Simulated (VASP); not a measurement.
# PbS in VASP: how settings move the PBE single point

The PBE single point of PbS in the rocksalt structure, under -1.0 % biaxial strain in the (111) plane, free along [111] is repeated with altered inputs. Which of them can be trusted?

Code: VASP 6.6.1. PAW datasets, plane waves. The values are computed, spin-unpolarised, and not measurements.

**1. Starting point**

The cell comes from an earlier relaxation with r2SCAN in another program, then strained, with the atoms relaxed again.

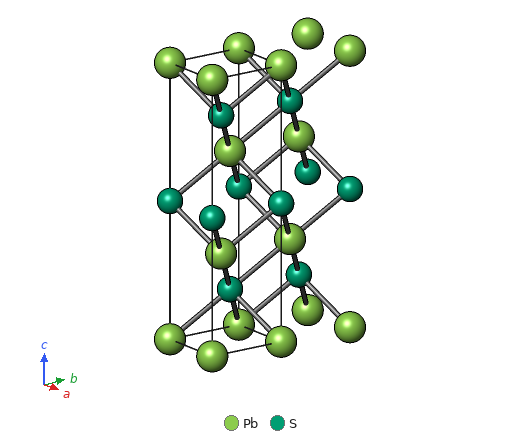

View slightly off an axis; lead green, sulfur teal. 1×2×1 conventional cells are drawn.

Coordinates:

```cif
data_structure
_symmetry_space_group_name_H-M 'P 1'
_symmetry_Int_Tables_number 1
_cell_length_a 4.2391
_cell_length_b 4.2391
_cell_length_c 4.2391
_cell_angle_alpha 59.117
_cell_angle_beta 59.117
_cell_angle_gamma 59.117
_cell_volume 52.78
loop_
_atom_site_label
_atom_site_type_symbol
_atom_site_fract_x
_atom_site_fract_y
_atom_site_fract_z
_atom_site_occupancy
Pb1 Pb 0.00000 0.00000 0.00000 1
S1 S 0.50000 0.50000 0.50000 1
```

**2. Reference**

The input, INCAR:

```
ENCUT = 520.000000
SIGMA = 0.020000
EDIFF = 1.00e-07
GGA = PE
PREC = Accurate
IBRION = -1
ISIF = 2
ISMEAR = -1
NBANDS = 17
NELM = 120
NSW = 0
LASPH = .TRUE.
LCHARG = .TRUE.
LELF = .TRUE.
LWAVE = .FALSE.
LREAL = .FALSE.
```

The input, KPOINTS:

```
KPOINTS created by Atomic Simulation Environment
0
Gamma
8 8 8
0 0 0
```

The input, POSCAR:

```
Pb S
 1.0000000000000000
     0.0399758582000000    2.9973362076000001    2.9973362076000001
     2.9973362076000001    0.0399758582000000    2.9973362076000001
     2.9973362076000001    2.9973362076000001    0.0399758582000000
 Pb  S
   1   1
Cartesian
  0.0000000000000000  0.0000000000000000  0.0000000000000000
  3.0173241366999992  3.0173241366999997  3.0173241366999997
```

A file KPOINTS_OPT adds named points for the levels; it doesn't enter the self-consistent loop.

Potentials: the recommended PBE PAW datasets, 20 valence electrons.

On the command line:

```sh
$ mpirun -np 1 vasp_std
```

The closing lines of the self-consistent loop in OSZICAR:

```text
DAV:  11    -0.876137666261E+01   -0.76228E-05   -0.64608E-05  3045   0.857E-02    0.173E-02
DAV:  12    -0.876137756634E+01   -0.90373E-06   -0.44082E-06  2818   0.210E-02    0.335E-03
DAV:  13    -0.876137757003E+01   -0.36896E-08   -0.20828E-07  2801   0.440E-03
   1 F= -.87613776E+01 E0= -.87613767E+01  d E =-.165074E-05
```

Wall time 46 s (1 MPI rank of Intel Xeon Platinum 8488C, shared host); peak memory 0.22 GiB.

Values of the reference: energy (σ→0) -8.7614 eV, pressure 1.45 GPa, gap on the mesh 0.29 eV.

**3. Try 1**

INCAR: that of step 2 with these lines changed.

```diff
@@ -12,5 +12,5 @@
 LASPH = .TRUE.
-LCHARG = .TRUE.
-LELF = .TRUE.
+LCHARG = .FALSE.
 LWAVE = .FALSE.
 LREAL = .FALSE.
+ADDGRID = .TRUE.
```

KPOINTS is that of step 2.

POSCAR is that of step 2.

On the command line:

```sh
$ mpirun -np 1 vasp_std
```

Printed to the terminal (iteration lines stand in OSZICAR):

```text
POSCAR found type information on POSCAR PbS
 POSCAR found :  2 types and       2 ions
 LDA part: xc-table for (Slater+PW92), standard interpolation
 POSCAR, INCAR and KPOINTS ok, starting setup
 FFT: planning ... GRIDC
 FFT: planning ... GRID_SOFT
 FFT: planning ... GRID
 WAVECAR not read
 entering main loop
```

OSZICAR:

```text
N       E                     dE             d eps       ncg     rms          rms(c)
DAV:   1     0.159310768731E+03    0.15931E+03   -0.96301E+03  2226   0.123E+03
DAV:   2     0.341750862589E+01   -0.15589E+03   -0.15008E+03  2288   0.318E+02
DAV:   3    -0.892387531880E+01   -0.12341E+02   -0.12239E+02  2870   0.930E+01
DAV:   4    -0.924406873894E+01   -0.32019E+00   -0.31982E+00  2856   0.163E+01
DAV:   5    -0.925484191237E+01   -0.10773E-01   -0.10772E-01  3269   0.293E+00    0.455E+00
DAV:   6    -0.875710059695E+01    0.49774E+00   -0.14245E+00  3449   0.798E+00    0.320E+00
DAV:   7    -0.875799442299E+01   -0.89383E-03   -0.14544E-01  2596   0.190E+00    0.184E+00
DAV:   8    -0.876170209307E+01   -0.37077E-02   -0.16647E-02  2528   0.138E+00    0.276E-01
DAV:   9    -0.876118059358E+01    0.52150E-03   -0.36177E-03  3497   0.519E-01    0.851E-02
DAV:  10    -0.876136826735E+01   -0.18767E-03   -0.38119E-04  2484   0.114E-01    0.575E-02
DAV:  11    -0.876137589025E+01   -0.76229E-05   -0.64607E-05  3045   0.857E-02    0.173E-02
DAV:  12    -0.876137679504E+01   -0.90479E-06   -0.44082E-06  2818   0.210E-02    0.335E-03
DAV:  13    -0.876137679874E+01   -0.37005E-08   -0.20828E-07  2801   0.440E-03
   1 F= -.87613768E+01 E0= -.87613760E+01  d E =-.165074E-05
```

From OUTCAR:

```text
k-points           NKPTS =     65   k-points in BZ     NKDIM =     65   number of bands    NBANDS=     17

   NELECT =      20.0000    total number of electrons

   dimension x,y,z NGX =    32 NGY =   32 NGZ =   32
   dimension x,y,z NGXF=    64 NGYF=   64 NGZF=   64

  energy-cutoff  :      520.00
  volume of cell :       52.78
      direct lattice vectors                 reciprocal lattice vectors
     0.039975858  2.997336208  2.997336208    -0.170189674  0.167949707  0.167949707
     2.997336208  0.039975858  2.997336208     0.167949707 -0.170189674  0.167949707
     2.997336208  2.997336208  0.039975858     0.167949707  0.167949707 -0.170189674

 k-points in reciprocal lattice and weights: KPOINTS created by Atomic Simulation Env
   0.00000000  0.00000000  0.00000000       0.002
   0.12500000  0.00000000 -0.00000000       0.012
   0.25000000  0.00000000 -0.00000000       0.012
   0.37500000  0.00000000  0.00000000       0.012
   0.50000000  0.00000000 -0.00000000       0.006
   0.12500000  0.12500000  0.00000000       0.012
   0.25000000  0.12500000  0.00000000       0.023
   0.37500000  0.12500000  0.00000000       0.023
[... 57 more k-points ...]

 E-fermi :   5.8680

 k-point     1 :       0.0000    0.0000    0.0000
  band No.  band energies     occupation
      1     -11.1384      2.00000
      2     -11.1384      2.00000
      3     -11.1349      2.00000
      4     -11.1182      2.00000
      5     -11.1182      2.00000
      6      -7.8217      2.00000
      7      -0.3905      2.00000
      8       3.4569      2.00000
      9       3.6056      2.00000
     10       3.6056      2.00000
     11      10.8457      0.00000
     12      10.8457      0.00000
     13      10.8586      0.00000
     14      12.2634      0.00000
     15      12.5191      0.00000
     16      12.5191      0.00000
     17      14.3703      0.00000

 k-point     2 :       0.1250    0.0000   -0.0000
  band No.  band energies     occupation
      1     -11.1386      2.00000
      2     -11.1325      2.00000
      3     -11.1319      2.00000
      4     -11.1214      2.00000
      5     -11.1187      2.00000
      6      -7.6901      2.00000
      7      -0.8165      2.00000
      8       3.5161      2.00000
      9       3.6415      2.00000
     10       3.9030      2.00000
     11       9.6394      0.00000
     12      10.0749      0.00000
     13      10.0838      0.00000
     14      12.3832      0.00000
     15      12.6593      0.00000
     16      12.8930      0.00000
     17      15.5617      0.00000

[... the tables of k-points 3 to 65 left out ...]

  Total        0.4758930      0.4758930      0.4758930     -0.0898420     -0.0898420     -0.0898420
  in kB       14.4463937     14.4463937     14.4463937     -2.7272787     -2.7272787     -2.7272787
  external PRESSURE =      14.4463937 kB  Pullay stress =       0.0000000 kB

 POSITION                                       TOTAL-FORCE (eV/Angst)
 -----------------------------------------------------------------------------------
      0.00000      0.00000      0.00000         0.000000     -0.000000     -0.000000
      3.01732      3.01732      3.01732        -0.000000      0.000000      0.000000
 -----------------------------------------------------------------------------------
    total drift:                                0.000000     -0.000000     -0.000000

  FREE ENERGIE OF THE ION-ELECTRON SYSTEM (eV)
  ---------------------------------------------------
  free  energy   TOTEN  =        -8.7613767987 eV

  energy  without entropy=       -8.7613751480  energy(sigma->0) =       -8.76137597
```

Run time: 44 s. Hardware: 1 MPI rank of Intel Xeon Platinum 8488C, shared host; peak memory 0.3 GiB.

Changed: ADDGRID = .TRUE.. The run ends normally. Against the reference the energy moves by less than 0.1 meV/atom.

**4. Try 2**

The input, INCAR:

```
ENCUT = 520.000000
SIGMA = 0.020000
EDIFF = 1.00e-07
GGA = PE
IBRION = -1
ISIF = 2
ISMEAR = -1
NBANDS = 17
NSW = 0
LASPH = .TRUE.
LCHARG = .FALSE.
LWAVE = .FALSE.
LREAL = .FALSE.
PREC = High
NELM = 75
```

KPOINTS is that of step 2.

POSCAR is that of step 2.

On the command line:

```sh
$ mpirun -np 1 vasp_std
```

Printed to the terminal (iteration lines stand in OSZICAR):

```text
POSCAR found type information on POSCAR PbS
 POSCAR found :  2 types and       2 ions
 LDA part: xc-table for (Slater+PW92), standard interpolation
 POSCAR, INCAR and KPOINTS ok, starting setup
 FFT: planning ... GRIDC
 FFT: planning ... GRID_SOFT
 FFT: planning ... GRID
 WAVECAR not read
 entering main loop
```

OSZICAR:

```text
N       E                     dE             d eps       ncg     rms          rms(c)
DAV:   1     0.159310834486E+03    0.15931E+03   -0.96301E+03  2226   0.123E+03
DAV:   2     0.341754860944E+01   -0.15589E+03   -0.15008E+03  2288   0.318E+02
DAV:   3    -0.892384292577E+01   -0.12341E+02   -0.12239E+02  2870   0.930E+01
DAV:   4    -0.924403647362E+01   -0.32019E+00   -0.31982E+00  2856   0.163E+01
DAV:   5    -0.925480965992E+01   -0.10773E-01   -0.10772E-01  3269   0.293E+00    0.455E+00
DAV:   6    -0.875710804441E+01    0.49770E+00   -0.14244E+00  3449   0.798E+00    0.320E+00
DAV:   7    -0.875800390826E+01   -0.89586E-03   -0.14544E-01  2596   0.190E+00    0.184E+00
DAV:   8    -0.876171193879E+01   -0.37080E-02   -0.16646E-02  2528   0.138E+00    0.276E-01
DAV:   9    -0.876119047982E+01    0.52146E-03   -0.36176E-03  3497   0.519E-01    0.851E-02
DAV:  10    -0.876137815276E+01   -0.18767E-03   -0.38119E-04  2484   0.114E-01    0.575E-02
DAV:  11    -0.876138577667E+01   -0.76239E-05   -0.64610E-05  3045   0.857E-02    0.173E-02
DAV:  12    -0.876138668092E+01   -0.90425E-06   -0.44079E-06  2818   0.210E-02    0.335E-03
DAV:  13    -0.876138668472E+01   -0.38049E-08   -0.20826E-07  2801   0.440E-03
   1 F= -.87613867E+01 E0= -.87613859E+01  d E =-.165038E-05
```

Parts of OUTCAR:

```text
k-points           NKPTS =     65   k-points in BZ     NKDIM =     65   number of bands    NBANDS=     17

   NELECT =      20.0000    total number of electrons

   dimension x,y,z NGX =    32 NGY =   32 NGZ =   32
   dimension x,y,z NGXF=    36 NGYF=   36 NGZF=   36

  energy-cutoff  :      520.00
  volume of cell :       52.78
      direct lattice vectors                 reciprocal lattice vectors
     0.039975858  2.997336208  2.997336208    -0.170189674  0.167949707  0.167949707
     2.997336208  0.039975858  2.997336208     0.167949707 -0.170189674  0.167949707
     2.997336208  2.997336208  0.039975858     0.167949707  0.167949707 -0.170189674

 k-points in reciprocal lattice and weights: KPOINTS created by Atomic Simulation Env
   0.00000000  0.00000000  0.00000000       0.002
   0.12500000  0.00000000 -0.00000000       0.012
   0.25000000  0.00000000 -0.00000000       0.012
   0.37500000  0.00000000  0.00000000       0.012
   0.50000000  0.00000000 -0.00000000       0.006
   0.12500000  0.12500000  0.00000000       0.012
   0.25000000  0.12500000  0.00000000       0.023
   0.37500000  0.12500000  0.00000000       0.023
[... 57 more k-points ...]

 E-fermi :   5.8680

 k-point     1 :       0.0000    0.0000    0.0000
  band No.  band energies     occupation
      1     -11.1384      2.00000
      2     -11.1384      2.00000
      3     -11.1349      2.00000
      4     -11.1182      2.00000
      5     -11.1182      2.00000
      6      -7.8217      2.00000
      7      -0.3905      2.00000
      8       3.4570      2.00000
      9       3.6056      2.00000
     10       3.6056      2.00000
     11      10.8458      0.00000
     12      10.8458      0.00000
     13      10.8586      0.00000
     14      12.2634      0.00000
     15      12.5191      0.00000
     16      12.5191      0.00000
     17      14.3704      0.00000

 k-point     2 :       0.1250    0.0000   -0.0000
  band No.  band energies     occupation
      1     -11.1386      2.00000
      2     -11.1325      2.00000
      3     -11.1319      2.00000
      4     -11.1214      2.00000
      5     -11.1187      2.00000
      6      -7.6901      2.00000
      7      -0.8165      2.00000
      8       3.5162      2.00000
      9       3.6415      2.00000
     10       3.9030      2.00000
     11       9.6394      0.00000
     12      10.0749      0.00000
     13      10.0838      0.00000
     14      12.3832      0.00000
     15      12.6594      0.00000
     16      12.8931      0.00000
     17      15.5618      0.00000

[... the tables of k-points 3 to 65 left out ...]

  Total        0.4734627      0.4734627      0.4734627     -0.0896689     -0.0896689     -0.0896689
  in kB       14.3726181     14.3726181     14.3726181     -2.7220242     -2.7220242     -2.7220242
  external PRESSURE =      14.3726181 kB  Pullay stress =       0.0000000 kB

 POSITION                                       TOTAL-FORCE (eV/Angst)
 -----------------------------------------------------------------------------------
      0.00000      0.00000      0.00000         0.000000     -0.000000      0.000000
      3.01732      3.01732      3.01732        -0.000000      0.000000     -0.000000
 -----------------------------------------------------------------------------------
    total drift:                               -0.000000      0.000000      0.000000

  FREE ENERGIE OF THE ION-ELECTRON SYSTEM (eV)
  ---------------------------------------------------
  free  energy   TOTEN  =        -8.7613866847 eV

  energy  without entropy=       -8.7613850343  energy(sigma->0) =       -8.76138586
```

Wall time 34 s (1 MPI rank of Intel Xeon Platinum 8488C, shared host); peak memory 0.17 GiB.

Changed: PREC = High, NELM = 75. VASP runs to the end. Against the reference the energy moves by less than 0.1 meV/atom.

(Continued in part 2 of 2.)
